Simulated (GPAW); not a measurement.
# Geometry or basis: what sets the conductance of BN in line between two Sn chains

How well does BN in line between two Sn chains conduct once its atoms have relaxed, and how much do cheaper levels lose?

Program: GPAW 26.7.0. Level of theory: GPAW LCAO, PAW setups; relaxation of the junction within the symmetry of its start, lead ends held, in the first sound run; inputs show where later runs differ. Results are calculated unless marked as measured.

### 1. Starting point

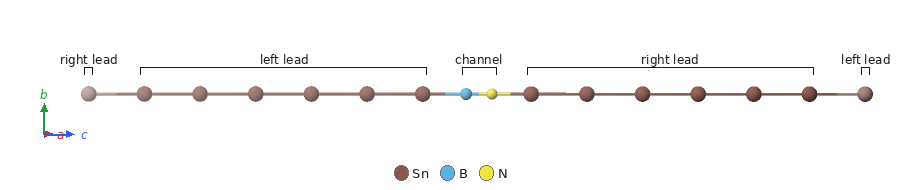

Start, viewed from the side, with the c axis across the page; tin brown, boron blue, nitrogen yellow. Some periodic images of atoms are drawn too.

The cell holds 14 atoms: 12 Sn, 1 B and 1 N. Its edges and angles: a = 9.000 Å, b = 9.000 Å, c = 35.611 Å, α = 90.0°, β = 90.0°, γ = 90.0°. Regions: left lead, 6 atoms (6 Sn); channel, 2 atoms (1 B and 1 N); right lead, 6 atoms (6 Sn). Vacuum lies along a and b. The structure is stacked along c, and the current runs across the ab planes.

### 2. Relaxing the atoms

Transmission follows bond lengths closely, so the atoms between the held lead ends are relaxed first, within whatever symmetry the start has.

Contents of run.py:

```python
import json
from ase import Atoms
from ase.constraints import FixAtoms
from ase.optimize import BFGS
from gpaw import GPAW, FermiDirac

device = Atoms(
    ['Sn', 'Sn', 'Sn', 'Sn', 'Sn', 'Sn', 'B', 'N', 'Sn', 'Sn', 'Sn', 'Sn', 'Sn', 'Sn'],
    positions=[
        [4.50000, 4.50000, 1.37500],
        [4.50000, 4.50000, 4.12500],
        [4.50000, 4.50000, 6.87500],
        [4.50000, 4.50000, 9.62500],
        [4.50000, 4.50000, 12.37500],
        [4.50000, 4.50000, 15.12500],
        [4.50000, 4.50000, 17.26780],
        [4.50000, 4.50000, 18.54780],
        [4.50000, 4.50000, 20.48560],
        [4.50000, 4.50000, 23.23560],
        [4.50000, 4.50000, 25.98560],
        [4.50000, 4.50000, 28.73560],
        [4.50000, 4.50000, 31.48560],
        [4.50000, 4.50000, 34.23560]],
    cell=[[9.0, 0.0, 0.0], [0.0, 9.0, 0.0], [0.0, 0.0, 35.6106]],
    pbc=True)

device.set_constraint(FixAtoms([0, 1, 2, 3, 4, 9, 10, 11, 12, 13]))
device.calc = GPAW(mode='lcao', basis='dzp', xc='PBE', h=0.18,
                   kpts={'size': (1, 1, 2), 'gamma': True},
                   symmetry={'tolerance': 1e-3, 'extra_ids': [1, 1, 1, 1, 1, 0, 0, 0, 0, 1, 1, 1, 1, 1]},
                   occupations=FermiDirac(0.1), maxiter=250,
                   mixer=dict(beta=0.1, nmaxold=8, weight=100.0),
                   convergence=dict(density=0.0001), txt='relax.txt')
path = []
opt = BFGS(device, maxstep=0.15)
opt.attach(lambda: path.append((device.get_potential_energy(), device.positions.tolist(), device.get_forces().tolist())))
relaxed = bool(opt.run(fmax=0.05, steps=50))
json.dump(dict(relaxed=relaxed, path=path, positions=device.positions.tolist(), moments=device.get_magnetic_moments().tolist(),
               forces=device.get_forces(apply_constraint=False).tolist()), open('result.json', 'w'))
```

Started as:

```console
$ OMP_NUM_THREADS=1 OPENBLAS_NUM_THREADS=1 python run.py
```

Log:

```text
Step          Energy          fmax
BFGS:    0      -40.111987        1.243982
BFGS:    1      -40.144087        0.819869
BFGS:    2      -40.171809        0.531287
BFGS:    3      -40.178346        0.420948
BFGS:    4      -40.188067        0.416755
BFGS:    5      -40.194131        0.365319
BFGS:    6      -40.202510        0.481194
BFGS:    7      -40.212690        0.536788
BFGS:    8      -40.223605        0.325376
BFGS:    9      -40.222509        0.290443
BFGS:   10      -40.227536        0.059209
BFGS:   11      -40.227992        0.077623
BFGS:   12      -40.228163        0.048599
```

Run time: 8.7 min. Hardware: 1 thread of Arm Neoverse V1, shared host; peak memory 1.6 GiB.

Step by step:

| step | energy less that of the first step (eV) | largest force (eV/Å) |
| --- | --- | --- |
| 1 | 0.0000 | 1.2440 |
| 2 | -0.0322 | 0.8199 |
| 3 | -0.0594 | 0.5313 |
| 4 | -0.0660 | 0.4209 |
| 5 | -0.0759 | 0.4168 |
| 6 | -0.0822 | 0.3653 |
| 7 | -0.0911 | 0.4812 |
| 8 | -0.1020 | 0.5368 |
| 9 | -0.1135 | 0.3254 |
| 10 | -0.1133 | 0.2904 |
| 11 | -0.1177 | 0.0592 |
| 12 | -0.1181 | 0.0776 |
| 13 | -0.1182 | 0.0486 |

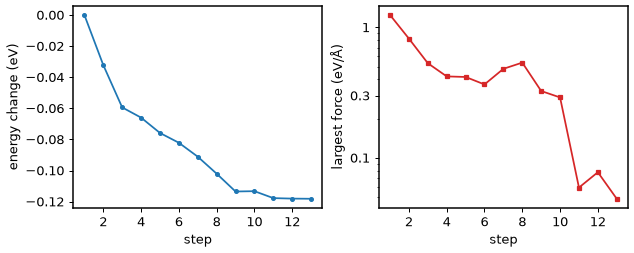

Energy and largest force along the relaxation.

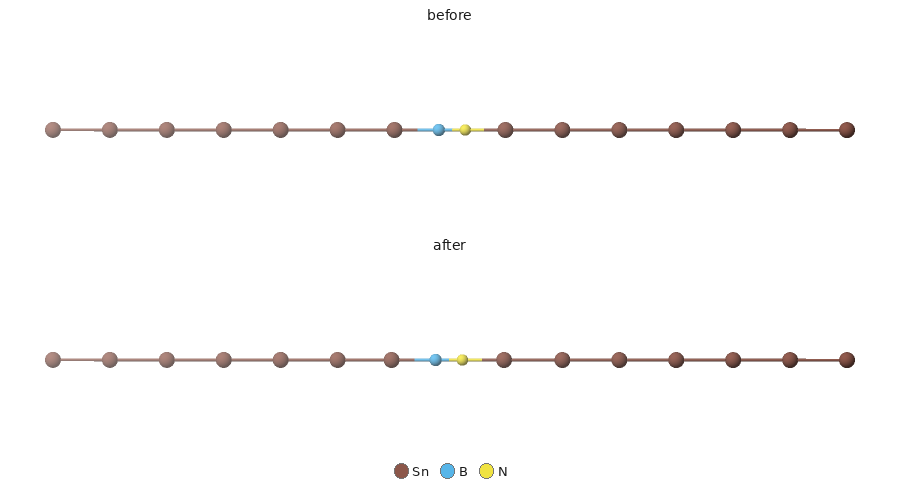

Before and after, at one scale.

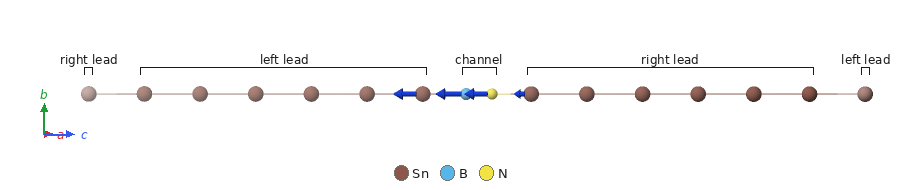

Displacements in the relaxation, exaggerated; the longest in the cell stands for 0.16 Å. Some periodic images of atoms are drawn too.

The atoms that moved most (Å):

| atom | dx | dy | dz | length |
| --- | --- | --- | --- | --- |
| B7 | 0.000 | 0.000 | -0.157 | 0.157 |
| Sn6 | 0.000 | 0.000 | -0.142 | 0.142 |
| N8 | 0.000 | 0.000 | -0.141 | 0.141 |
| Sn9 | 0.000 | 0.000 | -0.068 | 0.068 |

The relaxed structure:

```cif
data_structure
_symmetry_space_group_name_H-M 'P 1'
_symmetry_Int_Tables_number 1
_cell_length_a 9.0000
_cell_length_b 9.0000
_cell_length_c 35.6106
_cell_angle_alpha 90.000
_cell_angle_beta 90.000
_cell_angle_gamma 90.000
_cell_volume 2884.46
loop_
_atom_site_label
_atom_site_type_symbol
_atom_site_fract_x
_atom_site_fract_y
_atom_site_fract_z
_atom_site_occupancy
Sn1 Sn 0.50000 0.50000 0.03861 1
Sn2 Sn 0.50000 0.50000 0.11584 1
Sn3 Sn 0.50000 0.50000 0.19306 1
Sn4 Sn 0.50000 0.50000 0.27028 1
Sn5 Sn 0.50000 0.50000 0.34751 1
Sn6 Sn 0.50000 0.50000 0.42075 1
B7 B 0.50000 0.50000 0.48050 1
N8 N 0.50000 0.50000 0.51689 1
Sn9 Sn 0.50000 0.50000 0.57335 1
Sn10 Sn 0.50000 0.50000 0.65249 1
Sn11 Sn 0.50000 0.50000 0.72972 1
Sn12 Sn 0.50000 0.50000 0.80694 1
Sn13 Sn 0.50000 0.50000 0.88416 1
Sn14 Sn 0.50000 0.50000 0.96139 1
```

The relaxation lowered the energy of the cell by 0.118 eV (energies extrapolated to zero smearing; the optimiser's log prints free energies). The largest force left on a free atom is 0.049 eV/Å.

### 3. Double-zeta polarised basis

The script solves lead and junction separately, takes H and S in the orbital basis, and joins semi-infinite leads through their self-energies; the dzp basis is the working standard.

This step: GPAW LCAO, PAW setups; Landauer transmission from Green's functions with principal layers (ASE), zero bias (GPAW 26.7.0).

Contents of run.py:

```python
import json
import numpy as np
from ase import Atoms
from ase.transport.calculators import TransportCalculator
from gpaw import GPAW, FermiDirac
from gpaw.lcao.tools import get_lcao_hamiltonian
from scipy.linalg import eigh

# The junction with lead layers at both ends, along the third cell vector
device = Atoms(
    ['Sn', 'Sn', 'Sn', 'Sn', 'Sn', 'Sn', 'B', 'N', 'Sn', 'Sn', 'Sn', 'Sn', 'Sn', 'Sn'],
    positions=[
        [4.50000, 4.50000, 1.37500],
        [4.50000, 4.50000, 4.12500],
        [4.50000, 4.50000, 6.87500],
        [4.50000, 4.50000, 9.62500],
        [4.50000, 4.50000, 12.37500],
        [4.50000, 4.50000, 14.98317],
        [4.50000, 4.50000, 17.11089],
        [4.50000, 4.50000, 18.40666],
        [4.50000, 4.50000, 20.41728],
        [4.50000, 4.50000, 23.23560],
        [4.50000, 4.50000, 25.98560],
        [4.50000, 4.50000, 28.73560],
        [4.50000, 4.50000, 31.48560],
        [4.50000, 4.50000, 34.23560]],
    cell=[[9.0, 0.0, 0.0], [0.0, 9.0, 0.0], [0.0, 0.0, 35.6106]],
    pbc=True)

# One principal layer of the lead: the first 3 atoms of the device
lead = Atoms(
    ['Sn', 'Sn', 'Sn'],
    positions=[
        [4.50000, 4.50000, 1.37500],
        [4.50000, 4.50000, 4.12500],
        [4.50000, 4.50000, 6.87500]],
    cell=[[9.0, 0.0, 0.0], [0.0, 9.0, 0.0], [0.0, 0.0, 8.25]],
    pbc=True)

settings = dict(mode='lcao', basis='dzp', xc='PBE', h=0.18,
                occupations=FermiDirac(0.1), maxiter=250,
                mixer=dict(beta=0.1, nmaxold=8, weight=100.0),
                convergence=dict(density=0.0001))
energies = np.arange(-2, 2 + 1e-9, 0.025)
eta = 0.0001
n1, n2 = 1, 1
# k and -k transmit alike, so half of the mesh across the current serves
mesh = [(i, j) for i in range(n1) for j in range(n2) if (i, j) <= (-i % n1, -j % n2)]
weights = np.array([1 if (i, j) == (-i % n1, -j % n2) else 2 for i, j in mesh]) / (n1 * n2)

# [... helper functions left out ...]
fermi_lead = ground_state(lead, (1, 1, 14), 'lead.txt')
fermi_device = ground_state(device, (1, 1, 2), 'device.txt')
# [... loop over the mesh left out, but for ...]
        # Shift the lead onto the potential of the device's first layer
        shift = ((H[:, 0, 0] - H0[:, 0, 0]) / S0[0, 0]).real.mean()
# [...]
kT = 8.617333e-5 * 300
bias = [0.1, 0.2, 0.5, 1.0, 1.5, 2.0]
# [... integrals and printing left out ...]
```

Log:

```text
basis functions: device 302, principal layer 69
Fermi level: lead -2.9469 eV, device -2.9727 eV; lead shifted by 0.0264 eV
largest coupling past the next layer 3.84e-07 eV, largest misfit of the first layer 0.059 eV
  E-E_F (eV)   T (one spin)  [channel counts left out]
    -2.000    6.5030e-02
    -1.975    6.4994e-02
    -1.950    6.4948e-02
    -1.925    6.4894e-02
    -1.900    6.4835e-02
    -1.875    6.4770e-02
    -1.850    6.4703e-02
    -1.825    6.4633e-02
    -1.800    6.4562e-02
    -1.775    6.4492e-02
    -1.750    6.4422e-02
    -1.725    6.4354e-02
    -1.700    6.4287e-02
    -1.675    6.4224e-02
    -1.650    6.4164e-02
    -1.625    6.4108e-02
[...]
1.825    1.2225e+00
     1.850    1.2220e+00
     1.875    1.2207e+00
     1.900    1.2185e+00
     1.925    1.2154e+00
     1.950    1.2113e+00
     1.975    1.2064e+00
     2.000    1.2005e+00
conductance at 300 K: 1.2791 G0 a cell; thermopower -0.5256 uV/K
current from the zero-bias T(E) at 0.1 V: 9.8921 uA
current from the zero-bias T(E) at 0.2 V: 19.678 uA
current from the zero-bias T(E) at 0.5 V: 47.55 uA
current from the zero-bias T(E) at 1.0 V: 87.616 uA
current from the zero-bias T(E) at 1.5 V: 120.33 uA
current from the zero-bias T(E) at 2.0 V: 143.68 uA
```

Elapsed: 1.8 min, on 1 thread; peak memory 1.7 GiB.

Numbers from this step:

* conductance: 1.279 G₀
* largest coupling past the next principal layer: 3.84e-7 eV
* largest misfit of the first principal layer: 0.05865 eV
* shift that aligns the lead: 0.02641 eV
* basis functions of the junction: 302
* basis functions of a principal layer: 69
* transmission at the Fermi level (one spin): 1.286

One spin. The transmission, zone mean by energy, zero at the Fermi level:

| energy (eV) | transmission, zone mean |
| --- | --- |
| -2.000 | 0.0650 |
| -1.800 | 0.0646 |
| -1.600 | 0.0641 |
| -1.400 | 0.0638 |
| -1.200 | 0.0640 |
| -1.000 | 0.0645 |
| -0.800 | 0.0653 |
| -0.600 | 0.675 |
| -0.400 | 0.909 |
| -0.200 | 1.15 |
| 0.000 | 1.29 |
| 0.200 | 1.21 |
| 0.400 | 1.11 |
| 0.600 | 1.07 |
| 0.800 | 1.08 |
| 1.000 | 1.09 |
| 1.200 | 1.11 |
| 1.400 | 1.15 |
| 1.600 | 1.19 |
| 1.800 | 1.22 |
| 2.000 | 1.20 |

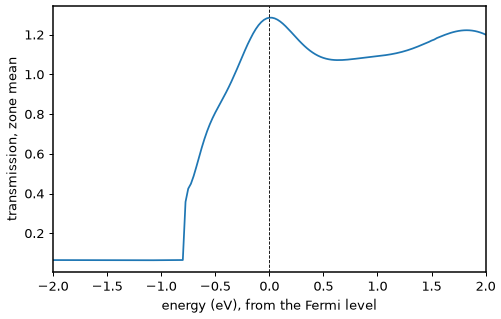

Transmission, zone mean, plotted against energy.

Not self-consistent under bias; the bias window is split evenly. The current through one cell, from the zero-bias transmission by bias:

| bias (V) | current through one cell, from the zero-bias transmission (μA) |
| --- | --- |
| 0.100 | 9.89 |
| 0.200 | 19.7 |
| 0.500 | 47.6 |
| 1.000 | 87.6 |
| 1.500 | 120 |
| 2.000 | 144 |

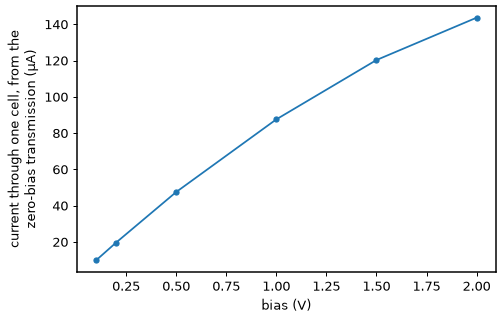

Current through one cell, from the zero-bias transmission against bias.

Table of transmission of the three most open eigenchannels by energy, zero at the Fermi level:

| energy (eV) | channel 1 | channel 2 | channel 3 |
| --- | --- | --- | --- |
| -2.000 | 0.0650 | 0 | 0 |
| -1.500 | 0.0639 | 0 | 0 |
| -1.000 | 0.0645 | 0 | 0 |
| -0.500 | 0.370 | 0.370 | 0.0668 |
| 0.000 | 0.608 | 0.608 | 0.0694 |
| 0.500 | 0.506 | 0.506 | 0.0710 |
| 1.000 | 0.510 | 0.510 | 0.0724 |
| 1.500 | 0.547 | 0.547 | 0.0755 |
| 2.000 | 0.560 | 0.560 | 0.0810 |

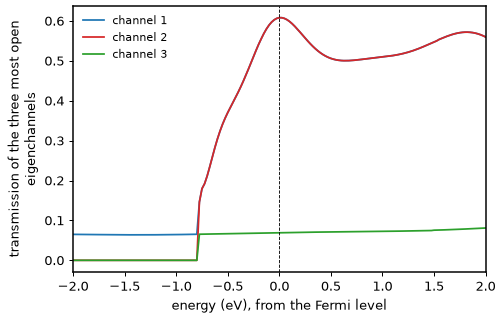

Transmission of the three most open eigenchannels, plotted against energy.

Couplings past the next layer reach 3.8e-7 eV, small enough to drop; the matrix elements of the cell's first layer differ from the bulk lead's by up to 0.059 eV. That layer keeps its own values in the calculation, and only beyond it is the lead taken as perfect. The Fermi levels of lead and junction count from different zeros of potential, one for each periodic cell; with both set to zero, the small remaining shift is what aligns them. By hand: G = 1.279 × 77.48 μS = 99.1 μS, a resistance of 10.1 kΩ; at 0.1 V a linear junction would pass 9.91 μA, and the integral over the bias window gives 9.89 μA.

### 4. GPAW, szp: basis = "szp(dzp)"

The second zeta is dropped, the polarisation orbitals stay.

Changes to run.py since step 3:

```diff
@@ -39,3 +39,3 @@
 
-settings = dict(mode='lcao', basis='dzp', xc='PBE', h=0.18,
+settings = dict(mode='lcao', basis='szp(dzp)', xc='PBE', h=0.18,
                 occupations=FermiDirac(0.1), maxiter=250,
```

Log:

```text
basis functions: device 186, principal layer 42
Fermi level: lead -3.2112 eV, device -3.2610 eV; lead shifted by 0.0142 eV
largest coupling past the next layer 3.63e-07 eV, largest misfit of the first layer 0.053 eV
  E-E_F (eV)   T (one spin)  [channel counts left out]
    -2.000    5.8116e-02
    -1.975    5.8346e-02
    -1.950    5.8556e-02
    -1.925    5.8746e-02
    -1.900    5.8921e-02
    -1.875    5.9082e-02
    -1.850    5.9230e-02
    -1.825    5.9369e-02
    -1.800    5.9499e-02
    -1.775    5.9621e-02
    -1.750    5.9737e-02
    -1.725    5.9848e-02
    -1.700    5.9954e-02
    -1.675    6.0057e-02
    -1.650    6.0158e-02
    -1.625    6.0257e-02
[...]
1.825    1.2570e+00
     1.850    1.2579e+00
     1.875    1.2580e+00
     1.900    1.2574e+00
     1.925    1.2558e+00
     1.950    1.2534e+00
     1.975    1.2502e+00
     2.000    1.2460e+00
conductance at 300 K: 1.2642 G0 a cell; thermopower -0.8698 uV/K
current from the zero-bias T(E) at 0.1 V: 9.7772 uA
current from the zero-bias T(E) at 0.2 V: 19.448 uA
current from the zero-bias T(E) at 0.5 V: 46.967 uA
current from the zero-bias T(E) at 1.0 V: 86.209 uA
current from the zero-bias T(E) at 1.5 V: 117.69 uA
current from the zero-bias T(E) at 2.0 V: 140.58 uA
```

The job ended after 77 s (1 thread; peak memory 1.7 GiB).

Numbers from this step:

```
conductance                                    : 1.264 G₀
largest coupling past the next principal layer : 3.63e-7 eV
largest misfit of the first principal layer    : 0.05342 eV
shift that aligns the lead                     : 0.01423 eV
basis functions of the junction                : 186
basis functions of a principal layer           : 42
transmission at the Fermi level (one spin)     : 1.271
```

One spin. Transmission, zone mean against energy, zero at the Fermi level:

| energy (eV) | transmission, zone mean |
| --- | --- |
| -2.000 | 0.0581 |
| -1.800 | 0.0595 |
| -1.600 | 0.0604 |
| -1.400 | 0.0611 |
| -1.200 | 0.0621 |
| -1.000 | 0.0632 |
| -0.800 | 0.0645 |
| -0.600 | 0.616 |
| -0.400 | 0.859 |
| -0.200 | 1.12 |
| 0.000 | 1.27 |
| 0.025 | 1.27 |
| 0.200 | 1.21 |
| 0.400 | 1.12 |
| 0.600 | 1.08 |
| 0.800 | 1.08 |
| 1.000 | 1.10 |
| 1.200 | 1.13 |
| 1.400 | 1.17 |
| 1.600 | 1.22 |
| 1.800 | 1.26 |
| 2.000 | 1.25 |

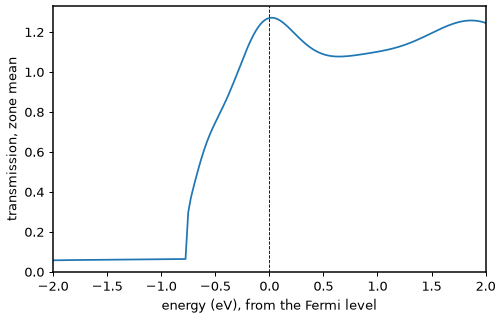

Transmission, zone mean, plotted against energy.

Not self-consistent under bias; the bias window is split evenly. Table of current through one cell, from the zero-bias transmission by bias:

| bias (V) | current through one cell, from the zero-bias transmission (μA) |
| --- | --- |
| 0.100 | 9.78 |
| 0.200 | 19.4 |
| 0.500 | 47.0 |
| 1.000 | 86.2 |
| 1.500 | 118 |
| 2.000 | 141 |

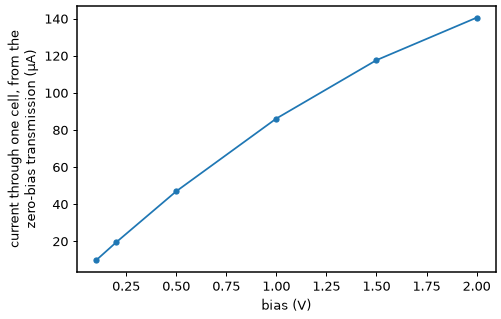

Current through one cell, from the zero-bias transmission against bias.

The transmission of the three most open eigenchannels by energy, zero at the Fermi level:

| energy (eV) | channel 1 | channel 2 | channel 3 |
| --- | --- | --- | --- |
| -2.000 | 0.0581 | 0 | 0 |
| -1.800 | 0.0595 | 0 | 0 |
| -1.600 | 0.0604 | 0 | 0 |
| -1.400 | 0.0611 | 0 | 0 |
| -1.200 | 0.0621 | 0 | 0 |
| -1.000 | 0.0632 | 0 | 0 |
| -0.800 | 0.0645 | 1.4e-9 | 1.4e-9 |
| -0.600 | 0.275 | 0.275 | 0.0659 |
| -0.400 | 0.396 | 0.396 | 0.0674 |
| -0.200 | 0.528 | 0.528 | 0.0688 |
| 0.000 | 0.600 | 0.600 | 0.0702 |
| 0.200 | 0.570 | 0.570 | 0.0715 |
| 0.400 | 0.521 | 0.521 | 0.0727 |
| 0.600 | 0.502 | 0.502 | 0.0739 |
| 0.800 | 0.505 | 0.505 | 0.0752 |
| 1.000 | 0.513 | 0.513 | 0.0766 |
| 1.200 | 0.524 | 0.524 | 0.0781 |
| 1.400 | 0.544 | 0.544 | 0.0800 |
| 1.600 | 0.569 | 0.569 | 0.0822 |
| 1.800 | 0.585 | 0.585 | 0.0848 |
| 2.000 | 0.579 | 0.579 | 0.0878 |

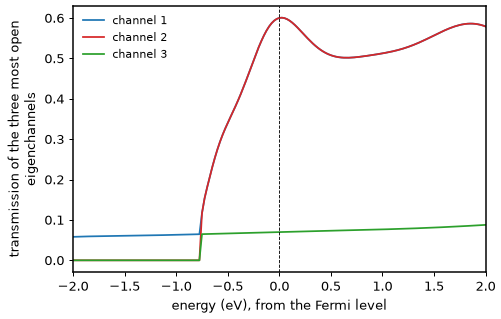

Transmission of the three most open eigenchannels against energy.

The conductance, 1.26 G₀, lies 1.2 % below that of the dzp run.

### 5. GPAW, sz: basis = "sz(dzp)"

The minimal basis is the cheapest rung: no second zeta and no polarisation.

Changes to run.py since step 4:

```diff
@@ -39,3 +39,3 @@
 
-settings = dict(mode='lcao', basis='szp(dzp)', xc='PBE', h=0.18,
+settings = dict(mode='lcao', basis='sz(dzp)', xc='PBE', h=0.18,
                 occupations=FermiDirac(0.1), maxiter=250,
```

Log:

```text
basis functions: device 116, principal layer 27
Fermi level: lead -3.0928 eV, device -3.1534 eV; lead shifted by 0.0398 eV
largest coupling past the next layer 4.07e-07 eV, largest misfit of the first layer 0.084 eV
  E-E_F (eV)   T (one spin)  [channel counts left out]
    -2.000    5.9567e-02
    -1.975    5.9626e-02
    -1.950    5.9675e-02
[...]
1.975    1.1876e+00
     2.000    1.1847e+00
conductance at 300 K: 1.305 G0 a cell; thermopower -0.9038 uV/K
current from the zero-bias T(E) at 0.1 V: 10.093 uA
current from the zero-bias T(E) at 0.2 V: 20.077 uA
current from the zero-bias T(E) at 0.5 V: 48.498 uA
current from the zero-bias T(E) at 1.0 V: 89.34 uA
current from the zero-bias T(E) at 1.5 V: 123 uA
current from the zero-bias T(E) at 2.0 V: 147.02 uA
```

The job ended after 58 s (1 thread; peak memory 1.6 GiB).

This step gave:

| Quantity | Value |
| --- | --- |
| conductance | 1.305 G₀ |
| largest coupling past the next principal layer | 4.07e-7 eV |
| largest misfit of the first principal layer | 0.08399 eV |
| shift that aligns the lead | 0.03977 eV |
| basis functions of the junction | 116 |
| basis functions of a principal layer | 27 |
| transmission at the Fermi level (one spin) | 1.312 |

One spin. The transmission, zone mean by energy, zero at the Fermi level:

| energy (eV) | transmission, zone mean |
| --- | --- |
| -2.000 | 0.0596 |
| -1.800 | 0.0599 |
| -1.600 | 0.0600 |
| -1.400 | 0.0604 |
| -1.200 | 0.0610 |
| -1.000 | 0.0619 |
| -0.800 | 0.408 |
| -0.600 | 0.704 |
| -0.400 | 0.911 |
| -0.200 | 1.16 |
| 0.000 | 1.31 |
| 0.025 | 1.31 |
| 0.200 | 1.25 |
| 0.400 | 1.15 |
| 0.600 | 1.10 |
| 0.800 | 1.09 |
| 1.000 | 1.09 |
| 1.200 | 1.08 |
| 1.400 | 1.09 |
| 1.600 | 1.14 |
| 1.800 | 1.18 |
| 2.000 | 1.18 |

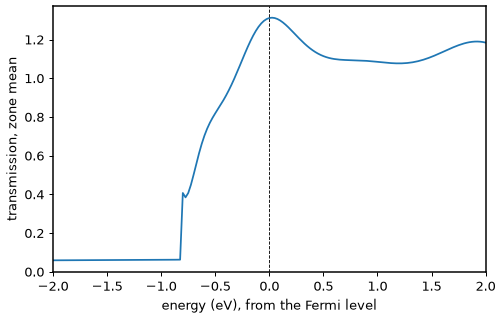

Transmission, zone mean against energy.

The conductance, 1.31 G₀, lies 2.0 % above that of the dzp run.

(Continued in part 2 of 2.)

[Logs are printed without paths, hosts, clocks, repeated set-up lines and the standing remarks that a program may print on its own settings, such as how far it seeks lower states.]

[Hosts, paths, dates, database ids (printed as entryN), source tags and the programs' standing remarks are cut or masked in the printed files.]
